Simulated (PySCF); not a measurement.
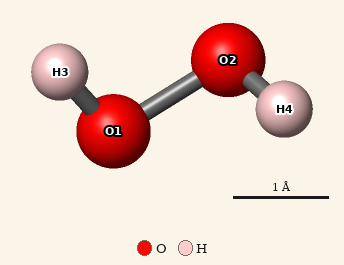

**Figure 1.** The starting structure (ball-and-stick view, seen on its broad side; atoms are numbered from 1 in the order of the input). Bond lengths as drawn: H–O 0.96 Å and O–O 1.43 Å.

## Geometry relaxation of H$_{2}$O$_{2}$

System: H$_{2}$O$_{2}$.
Method: HF/cc-pVDZ-F12, RHF, sfX2C (PySCF 2.14.0).

The geometry comes from this level: PBE0-D4/def2-TZVP. Figures and captions count atoms from 1; the log counts them from 0 in places.

**The program's output**
```
#|     Arguments passed to driver run_optimizer():      |#
convergence_set           GAU_TIGHT
coordsys                  hdlc
customengine              <pyscf.geomopt.geometric_solver.PySCFEngine object>
maxiter                   50
----------------------------------------------------------
Custom engine selected.
Bonds will be generated from interatomic distances less than 1.20 times sum of covalent radii
12 internal coordinates being used (instead of 12 Cartesians)
Internal coordinate system (atoms numbered from 1):
Distance 1-2
Distance 1-3
Distance 2-4
Angle 2-1-3
Angle 1-2-4
Dihedral 3-1-2-4
Cartesian-X 1
Cartesian-X 2
Cartesian-X 3
Cartesian-X 4
Cartesian-Y 1
Cartesian-Y 2
Cartesian-Y 3
Cartesian-Y 4
Cartesian-Z 1
Cartesian-Z 2
Cartesian-Z 3
Cartesian-Z 4
<class 'geometric.internal.Distance'> : 3
<class 'geometric.internal.Angle'> : 2
<class 'geometric.internal.Dihedral'> : 1
<class 'geometric.internal.CartesianX'> : 4
<class 'geometric.internal.CartesianY'> : 4
<class 'geometric.internal.CartesianZ'> : 4
> ===== Optimization Info: ====
> Job type: Energy minimization
> Maximum number of optimization cycles: 50
> Initial / maximum trust radius (Angstrom): 0.100 / 0.300
> Convergence Criteria:
> Will converge when all 5 criteria are reached:
>  |Delta-E| < 1.00e-06
>  RMS-Grad  < 1.00e-05
>  Max-Grad  < 1.50e-05
>  RMS-Disp  < 4.00e-05
>  Max-Disp  < 6.00e-05
> === End Optimization Info ===

Geometry optimization cycle 1
Cartesian coordinates (Angstrom)
 Atom        New coordinates             dX        dY        dZ
   O  -0.486800  -0.581100   0.030600    0.000000  0.000000  0.000000
   O   0.048300   0.728400   0.206900    0.000000  0.000000  0.000000
   H   0.186400  -1.117000   0.467400    0.000000  0.000000  0.000000
   H   0.252100   0.969800  -0.704900    0.000000  0.000000  0.000000

WARN: Mole.unit (angstrom) is changed to Bohr

converged SCF energy = -150.934434074221
--------------- DFsfX2C1eRHF_Scanner gradients ---------------
         x                y                z
0 O    -0.0261267691    -0.0088446002    -0.0154277398
1 O     0.0050680058     0.0159254111     0.0268413539
2 H     0.0169090879    -0.0109664672     0.0106798951
3 H     0.0041496754     0.0038856563    -0.0220935093
----------------------------------------------
cycle 1: E = -150.934434074  dE = -150.934  norm(grad) = 0.0551298
Step    0 : Gradient = 2.756e-02/3.162e-02 (rms/max) Energy = -150.9344340742
Hessian Eigenvalues: 3.51785e-02 5.00000e-02 5.00000e-02 ... 2.78337e-01 3.75437e-01 3.78290e-01

Geometry optimization cycle 2
Cartesian coordinates (Angstrom)
 Atom        New coordinates             dX        dY        dZ
   O  -0.472709  -0.573376   0.036476    0.014091  0.007724  0.005876
   O   0.046045   0.716670   0.194602   -0.002255 -0.011730 -0.012298
   H   0.178041  -1.108744   0.462226   -0.008359  0.008256 -0.005174
   H   0.248624   0.965550  -0.693304   -0.003476 -0.004250  0.011596
converged SCF energy = -150.936187710682
--------------- DFsfX2C1eRHF_Scanner gradients ---------------
         x                y                z
0 O    -0.0028446198    -0.0059074417    -0.0013928925
1 O     0.0026928374     0.0059576422     0.0014742993
2 H     0.0003151801     0.0000083576     0.0003800240
3 H    -0.0001633977    -0.0000585580    -0.0004614308
----------------------------------------------
cycle 2: E = -150.936187711  dE = -0.00175364  norm(grad) = 0.00950448
Step    1 : Displace = 1.513e-02/1.714e-02 (rms/max) Trust = 1.000e-01 (=) Grad = 4.752e-03/6.703e-03 (rms/max) E (change) = -150.9361877107 (-1.754e-03) Quality = 1.139
Hessian Eigenvalues: 3.51809e-02 5.00000e-02 5.00000e-02 ... 2.23523e-01 3.78290e-01 4.10843e-01

Geometry optimization cycle 3
Cartesian coordinates (Angstrom)
 Atom        New coordinates             dX        dY        dZ
   O  -0.471131  -0.569141   0.037862    0.001578  0.004235  0.001386
   O   0.043621   0.712721   0.193675   -0.002424 -0.003948 -0.000927
   H   0.178229  -1.107269   0.460561    0.000188  0.001475 -0.001665
   H   0.249280   0.963789  -0.692098    0.000657 -0.001761  0.001206
converged SCF energy = -150.936247273094
--------------- DFsfX2C1eRHF_Scanner gradients ---------------
         x                y                z
0 O     0.0002876930     0.0000206460    -0.0003078400
1 O     0.0003487700    -0.0002341058    -0.0000367799
2 H    -0.0002537608     0.0005065953     0.0000434829
3 H    -0.0003827022    -0.0002931355     0.0003011370
----------------------------------------------
cycle 3: E = -150.936247273  dE = -5.95624e-05  norm(grad) = 0.00100088
Step    2 : Displace = 3.695e-03/4.736e-03 (rms/max) Trust = 1.414e-01 (+) Grad = 5.004e-04/5.684e-04 (rms/max) E (change) = -150.9362472731 (-5.956e-05) Quality = 0.985
Hessian Eigenvalues: 3.38496e-02 5.00000e-02 5.00000e-02 ... 2.44056e-01 3.78290e-01 4.06003e-01

Geometry optimization cycle 4
Cartesian coordinates (Angstrom)
 Atom        New coordinates             dX        dY        dZ
   O  -0.471714  -0.569168   0.039612   -0.000583 -0.000027  0.001750
   O   0.042040   0.713474   0.193097   -0.001581  0.000753 -0.000577
   H   0.178870  -1.108442   0.459661    0.000641 -0.001173 -0.000899
   H   0.250804   0.964236  -0.692371    0.001524  0.000447 -0.000273
converged SCF energy = -150.936250990462
--------------- DFsfX2C1eRHF_Scanner gradients ---------------
         x                y                z
0 O     0.0002289625    -0.0000240964    -0.0000540591
1 O     0.0001498824    -0.0001031316    -0.0001511270
2 H    -0.0002060691     0.0000040981     0.0001087539
3 H    -0.0001727758     0.0001231299     0.0000964322
----------------------------------------------
cycle 4: E = -150.93625099  dE = -3.71737e-06  norm(grad) = 0.000469561
Step    3 : Displace = 1.732e-03/1.849e-03 (rms/max) Trust = 2.000e-01 (+) Grad = 2.348e-04/2.365e-04 (rms/max) E (change) = -150.9362509905 (-3.717e-06) Quality = 1.308
Hessian Eigenvalues: 1.59229e-02 5.00000e-02 5.00000e-02 ... 2.41525e-01 3.78290e-01 3.98239e-01

Geometry optimization cycle 5
Cartesian coordinates (Angstrom)
 Atom        New coordinates             dX        dY        dZ
   O  -0.473086  -0.568848   0.041626   -0.001372  0.000320  0.002015
   O   0.039756   0.714381   0.193063   -0.002284  0.000907 -0.000035
   H   0.180357  -1.108331   0.457593    0.001487  0.000111 -0.002069
   H   0.252973   0.962898  -0.692282    0.002169 -0.001338  0.000088
converged SCF energy = -150.936253803863
--------------- DFsfX2C1eRHF_Scanner gradients ---------------
         x                y                z
0 O     0.0000193606     0.0000775576    -0.0000547351
1 O     0.0000133472    -0.0000886360     0.0000369450
2 H    -0.0000062631    -0.0002420368     0.0001809684
3 H    -0.0000264447     0.0002531153    -0.0001631782
----------------------------------------------
cycle 5: E = -150.936253804  dE = -2.8134e-06  norm(grad) = 0.000448943
Step    4 : Displace = 2.505e-03/2.546e-03 (rms/max) Trust = 2.828e-01 (+) Grad = 2.245e-04/3.023e-04 (rms/max) E (change) = -150.9362538039 (-2.813e-06) Quality = 1.546
Hessian Eigenvalues: 6.17701e-03 5.00000e-02 5.00000e-02 ... 2.51464e-01 3.78290e-01 4.47811e-01

Geometry optimization cycle 6
Cartesian coordinates (Angstrom)
 Atom        New coordinates             dX        dY        dZ
   O  -0.475427  -0.568230   0.044804   -0.002341  0.000618  0.003178
   O   0.036023   0.715802   0.193174   -0.003732  0.001421  0.000112
   H   0.182929  -1.107210   0.453763    0.002572  0.001121 -0.003830
   H   0.256474   0.959737  -0.691742    0.003501 -0.003160  0.000540
converged SCF energy = -150.936256363708
--------------- DFsfX2C1eRHF_Scanner gradients ---------------
         x                y                z
0 O    -0.0000985612     0.0000848218    -0.0000132890
1 O    -0.0000718844    -0.0000276548     0.0001055651
2 H     0.0000999708    -0.0002381657     0.0001109996
3 H     0.0000704748     0.0001809987    -0.0002032757
----------------------------------------------
cycle 6: E = -150.936256364  dE = -2.55985e-06  norm(grad) = 0.000438461
Step    5 : Displace = 4.387e-03/4.745e-03 (rms/max) Trust = 3.000e-01 (+) Grad = 2.192e-04/2.812e-04 (rms/max) E (change) = -150.9362563637 (-2.560e-06) Quality = 1.179
Hessian Eigenvalues: 5.60200e-03 5.00000e-02 5.00000e-02 ... 2.50375e-01 3.78290e-01 4.40864e-01

Geometry optimization cycle 7
Cartesian coordinates (Angstrom)
 Atom        New coordinates             dX        dY        dZ
   O  -0.475907  -0.568075   0.045322   -0.000480  0.000155  0.000517
   O   0.035348   0.716035   0.193283   -0.000675  0.000233  0.000108
   H   0.183466  -1.106610   0.452884    0.000537  0.000600 -0.000879
   H   0.257092   0.958749  -0.691489    0.000618 -0.000988  0.000253
converged SCF energy = -150.936256666853
--------------- DFsfX2C1eRHF_Scanner gradients ---------------
         x                y                z
0 O    -0.0000356340     0.0000245088    -0.0000000944
1 O    -0.0000266772    -0.0000036040     0.0000338276
2 H     0.0000351605    -0.0000706467     0.0000278358
3 H     0.0000271507     0.0000497418    -0.0000615690
----------------------------------------------
cycle 7: E = -150.936256667  dE = -3.03144e-07  norm(grad) = 0.000133205
Step    6 : Displace = 9.857e-04/1.193e-03 (rms/max) Trust = 3.000e-01 (=) Grad = 6.660e-05/8.368e-05 (rms/max) E (change) = -150.9362566669 (-3.031e-07) Quality = 1.206
Hessian Eigenvalues: 6.06410e-03 4.99974e-02 5.00000e-02 ... 2.41979e-01 3.78290e-01 4.01946e-01

Geometry optimization cycle 8
Cartesian coordinates (Angstrom)
 Atom        New coordinates             dX        dY        dZ
   O  -0.475917  -0.568060   0.045277   -0.000010  0.000015 -0.000045
   O   0.035371   0.716016   0.193320    0.000023 -0.000019  0.000037
   H   0.183483  -1.106453   0.452835    0.000016  0.000156 -0.000050
   H   0.257062   0.958597  -0.691432   -0.000029 -0.000152  0.000057
converged SCF energy = -150.936256688838
--------------- DFsfX2C1eRHF_Scanner gradients ---------------
         x                y                z
0 O    -0.0000026026     0.0000000801    -0.0000017250
1 O     0.0000001894     0.0000007266     0.0000030318
2 H     0.0000011054    -0.0000018661     0.0000000673
3 H     0.0000013077     0.0000010594    -0.0000013741
----------------------------------------------
cycle 8: E = -150.936256689  dE = -2.19856e-08  norm(grad) = 5.37961e-06
Step    7 : Displace = 1.215e-04/1.643e-04 (rms/max) Trust = 3.000e-01 (=) Grad = 2.690e-06/3.123e-06 (rms/max) E (change) = -150.9362566888 (-2.199e-08) Quality = 1.043
Hessian Eigenvalues: 6.06662e-03 4.98547e-02 5.00000e-02 ... 2.39536e-01 3.78290e-01 3.96723e-01

Geometry optimization cycle 9
Cartesian coordinates (Angstrom)
 Atom        New coordinates             dX        dY        dZ
   O  -0.475911  -0.568062   0.045281    0.000006 -0.000002  0.000004
   O   0.035371   0.716016   0.193312    0.000000 -0.000000 -0.000008
   H   0.183487  -1.106447   0.452846    0.000004  0.000006  0.000012
   H   0.257052   0.958593  -0.691440   -0.000010 -0.000004 -0.000009
converged SCF energy = -150.936256688911
--------------- DFsfX2C1eRHF_Scanner gradients ---------------
         x                y                z
0 O     0.0000014644    -0.0000000664     0.0000020551
1 O    -0.0000009321    -0.0000001111    -0.0000023444
2 H    -0.0000010796    -0.0000008564    -0.0000007724
3 H     0.0000005473     0.0000010340     0.0000010617
----------------------------------------------
cycle 9: E = -150.936256689  dE = -7.25606e-11  norm(grad) = 4.21203e-06
```

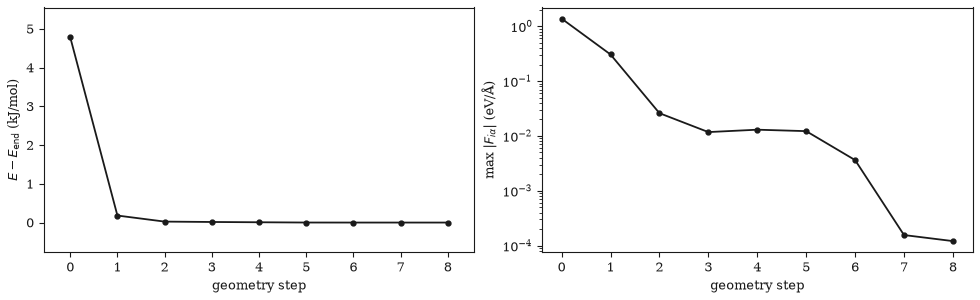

**Figure 2.** Progress of the relaxation, step by step (steps are counted from 0).

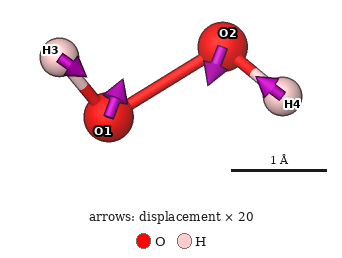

**Figure 3.** The starting structure with the displacements as pink arrows, magnified 20 times (ball-and-stick view, seen on its broad side). The two geometries are laid on each other by the best rigid fit. The largest moves after the best rigid fit, 0.023 Å, are those of O1 and O2. By element the largest moves are O 0.023 Å, H 0.018 Å. Distances before and after: O1–O2 1.426 → 1.390 Å, O1–H3 0.965 → 0.944 Å. The energy falls by 4.79 kJ/mol in 8 geometry steps. The largest force component goes from 1.4 to 0.00012 eV/Å. (Atoms are counted from 1 in the order of the input.)

```
Step    8 : Displace = 3.747e-06/3.852e-06 (rms/max) Trust = 3.000e-01 (=) Grad = 2.106e-06/2.525e-06 (rms/max) E (change) = -150.9362566889 (-7.256e-11) Quality = 1.336
Hessian Eigenvalues: 6.06662e-03 4.98547e-02 5.00000e-02 ... 2.39536e-01 3.78290e-01 3.96723e-01
Converged! =D

converged: True
O          -0.47591057       -0.56806190        0.04528127
O           0.03537141        0.71601603        0.19331246
H           0.18348695       -1.10644719        0.45284642
H           0.25705222        0.95859306       -0.69144014
converged SCF energy = -150.936256688911
E = -150.9362566889 Eh
Mode                                 0                   1                   2
Irrep
Freq [cm^-1]                      431.5012           1158.3773           1494.0919
Reduced mass [au]                   1.0841             14.8059              1.1122
Force const [Dyne/A]                0.1189             11.7054              1.4628
Char temp [K]                     620.8342           1666.6470           2149.6656
Normal mode                   x     y     z       x     y     z       x     y     z
       0   O                 0.01 -0.01 -0.05    0.07  0.16  0.02   -0.05 -0.03  0.01
       1   O                 0.05 -0.01  0.01   -0.06 -0.16 -0.02    0.01 -0.05 -0.03
       2   H                -0.32  0.07  0.59   -0.04  0.03  0.01    0.34  0.56  0.13
       3   H                -0.63  0.24 -0.08   -0.04 -0.01  0.03    0.22  0.60  0.20
Mode                                 3                   4                   5
Irrep
Freq [cm^-1]                     1606.7860           4132.9698           4133.7814
Reduced mass [au]                   1.0919              1.0676              1.0699
Force const [Dyne/A]                1.6609             10.7444             10.7719
Char temp [K]                    2311.8073           5946.4233           5947.5911
Normal mode                   x     y     z       x     y     z       x     y     z
       0   O                 0.03 -0.01  0.04   -0.03  0.02 -0.02   -0.03  0.03 -0.02
       1   O                -0.02  0.01 -0.05    0.01  0.01 -0.04   -0.01 -0.01  0.04
       2   H                -0.35 -0.57 -0.08    0.48 -0.38  0.29    0.48 -0.38  0.30
       3   H                 0.19  0.63  0.16   -0.16 -0.17  0.64    0.15  0.17 -0.64
temperature 500.0000 [K]
pressure 101325.00 [Pa]
Rotational constants [GHz] 325.20432 28.47306 27.66414
Symmetry number 2
Zero-point energy (ZPE) 0.02952 [Eh]   77503.107 [J/mol]
                           tot       elec      trans        rot        vib
Entropy [J/mol/K]       247.979      0.000    163.477     75.075      9.427
Cv [J/mol/K]             39.752      0.000     12.472     12.472     14.808
Cp [J/mol/K]             48.066      0.000     20.786     12.472     14.808
Internal energy [J/mol]                      6235.845   6235.845  80550.180
Internal energy [Eh]   -150.90083  -150.93626
Enthalpy [J/mol]                            10393.075   6235.845  80550.180
Enthalpy [Eh]          -150.89924
Gibbs free energy [J/mol]                  -71345.579 -31301.542  75836.797
Gibbs free energy [Eh] -150.94647
```

**Trajectory as extended XYZ (Å, eV, eV/Å), 9 frames, from step=0 to step=8**
```
4
Properties=species:S:1:pos:R:3:forces:R:3 step=0 energy=-4107.13518
O    -0.4868   -0.5811    0.0306    1.3435   0.4548   0.7933
O     0.0483    0.7284    0.2069   -0.2606  -0.8189  -1.3802
H     0.1864   -1.1170    0.4674   -0.8695   0.5639  -0.5492
H     0.2521    0.9698   -0.7049   -0.2134  -0.1998   1.1361
4
Properties=species:S:1:pos:R:3:forces:R:3 step=1 energy=-4107.18290
O    -0.4727   -0.5734    0.0365    0.1463   0.3038   0.0716
O     0.0460    0.7167    0.1946   -0.1385  -0.3064  -0.0758
H     0.1780   -1.1087    0.4622   -0.0162  -0.0004  -0.0195
H     0.2486    0.9656   -0.6933    0.0084   0.0030   0.0237
4
Properties=species:S:1:pos:R:3:forces:R:3 step=2 energy=-4107.18452
O    -0.4711   -0.5691    0.0379   -0.0148  -0.0011   0.0158
O     0.0436    0.7127    0.1937   -0.0179   0.0120   0.0019
H     0.1782   -1.1073    0.4606    0.0130  -0.0261  -0.0022
H     0.2493    0.9638   -0.6921    0.0197   0.0151  -0.0155
4
Properties=species:S:1:pos:R:3:forces:R:3 step=3 energy=-4107.18462
O    -0.4717   -0.5692    0.0396   -0.0118   0.0012   0.0028
O     0.0420    0.7135    0.1931   -0.0077   0.0053   0.0078
H     0.1789   -1.1084    0.4597    0.0106  -0.0002  -0.0056
H     0.2508    0.9642   -0.6924    0.0089  -0.0063  -0.0050
4
Properties=species:S:1:pos:R:3:forces:R:3 step=4 energy=-4107.18470
O    -0.4731   -0.5688    0.0416   -0.0010  -0.0040   0.0028
O     0.0398    0.7144    0.1931   -0.0007   0.0046  -0.0019
H     0.1804   -1.1083    0.4576    0.0003   0.0124  -0.0093
H     0.2530    0.9629   -0.6923    0.0014  -0.0130   0.0084
4
Properties=species:S:1:pos:R:3:forces:R:3 step=5 energy=-4107.18477
O    -0.4754   -0.5682    0.0448    0.0051  -0.0044   0.0007
O     0.0360    0.7158    0.1932    0.0037   0.0014  -0.0054
H     0.1829   -1.1072    0.4538   -0.0051   0.0122  -0.0057
H     0.2565    0.9597   -0.6917   -0.0036  -0.0093   0.0105
4
Properties=species:S:1:pos:R:3:forces:R:3 step=6 energy=-4107.18478
O    -0.4759   -0.5681    0.0453    0.0018  -0.0013   0.0000
O     0.0353    0.7160    0.1933    0.0014   0.0002  -0.0017
H     0.1835   -1.1066    0.4529   -0.0018   0.0036  -0.0014
H     0.2571    0.9587   -0.6915   -0.0014  -0.0026   0.0032
4
Properties=species:S:1:pos:R:3:forces:R:3 step=7 energy=-4107.18478
O    -0.4759   -0.5681    0.0453    0.0001   0.0000   0.0001
O     0.0354    0.7160    0.1933    0.0000   0.0000  -0.0002
H     0.1835   -1.1065    0.4528   -0.0001   0.0001   0.0000
H     0.2571    0.9586   -0.6914   -0.0001  -0.0001   0.0001
4
Properties=species:S:1:pos:R:3:forces:R:3 step=8 energy=-4107.18478
O    -0.4759   -0.5681    0.0453   -0.0001   0.0000  -0.0001
O     0.0354    0.7160    0.1933    0.0000   0.0000   0.0001
H     0.1835   -1.1064    0.4528    0.0001   0.0000   0.0000
H     0.2571    0.9586   -0.6914    0.0000  -0.0001  -0.0001
```

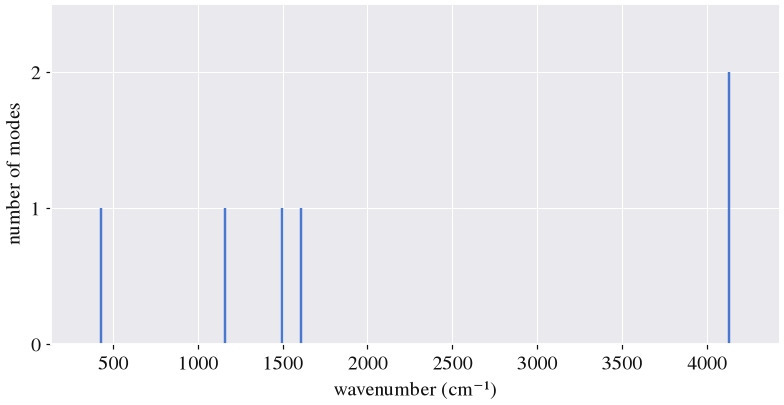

**Figure 4.** Harmonic vibrational wavenumbers from the force constants; neighbouring modes closer than 17 cm⁻¹ are counted in one stick. 6 modes from 432 to 4134 cm⁻¹, none imaginary.

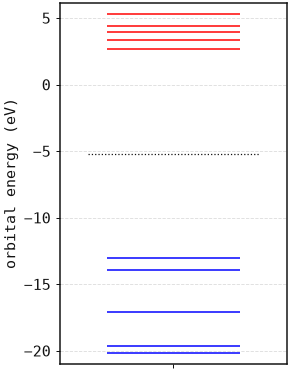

**Figure 5.** Orbital energies near the frontier; the dotted line parts filled from empty levels, and levels within 0.02 eV of each other stand side by side. Highest filled −13.06 eV, lowest empty 2.63 eV, 15.69 eV apart.

This output came from the following input.

**Input (job.py)**
```python
from pyscf import gto
from pyscf.hessian import thermo
from pyscf.geomopt.geometric_solver import kernel as optimise

mol = gto.M(
    atom='mol.xyz',
    verbose=3,
    basis='cc-pvdz-f12',
    max_memory=1860,
    spin=0,
    charge=0,
)

calc0 = mol.RHF()
calc0 = calc0.x2c()
calc0 = calc0.density_fit(auxbasis='aug-cc-pvtz-jkfit')
converged, mol_eq = optimise(calc0, maxsteps=50, convergence_set='GAU_TIGHT', coordsys='hdlc')
print('converged:', converged)
print(mol_eq.tostring())

calc0.reset(mol_eq)
mol = mol_eq
calc0.kernel()
e_final = calc0.e_tot
print('E = %.10f Eh' % e_final)
hess = calc0.Hessian().kernel()
modes = thermo.harmonic_analysis(mol, hess)
thermo.dump_normal_mode(mol, modes)
th = thermo.thermo(calc0, modes['freq_au'], 500, 101325)
thermo.dump_thermo(mol, th)
```

**File mol.xyz**
```
4

O     -0.486800    -0.581100     0.030600
O      0.048300     0.728400     0.206900
H      0.186400    -1.117000     0.467400
H      0.252100     0.969800    -0.704900
```

Launched with:
```bash
OMP_NUM_THREADS=1 python job.py
```

**Key numbers**

| quantity | value |
| --- | --- |
| outcome | converged |
| total energy | −150.936257 hartree |
| basis functions | 78 |
| HOMO | −13.06 eV |
| LUMO | 2.63 eV |
| zero-point energy | 0.029519 hartree |
| dipole moment | 1.91 D |
| wavenumbers, lowest and highest | 432 and 4134 cm⁻¹ |
| hardware | 1 thread of Arm Neoverse V1, 24 GiB of memory available, shared host |
| wall time | 21 s |
| peak memory | 0.44 GiB |
